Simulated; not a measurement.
# Atomic motion in the optical modes of NaH

NaH (space group P6₃/mmc, No. 194), with a = 3.345 Å and c = 5.886 Å. The arrows show how the atoms move in one of the vibrations at the zone centre; half a period later all arrows turn round. Modes computed with PBE by linear response (a plane-wave cutoff of 420 eV and 9 × 9 × 4 k-points), at the computed lattice constants.

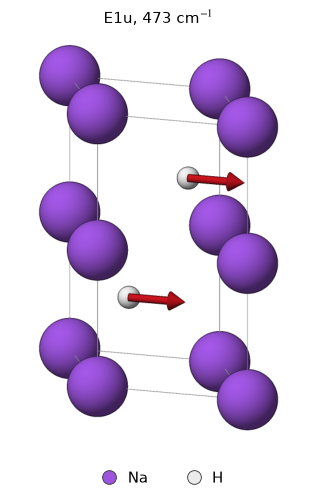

The E1u mode at 473 cm⁻¹ is twofold, so the motion can also point elsewhere; in it H has 96 % of the kinetic energy. It absorbs infrared light. The electric field that a polar vibration sets up near the zone centre splits off a longitudinal mode at a higher frequency, which isn't drawn here.

The structure was drawn up for calculations; no measured crystal of this kind stands behind it.

The run (DFPT phonons and Raman tensors, PBE, NaH, 4 atoms, k-mesh 9×9×4, cutoff 420 eV) took 3.1 min on 4 threads of Arm Neoverse V1, shared host.
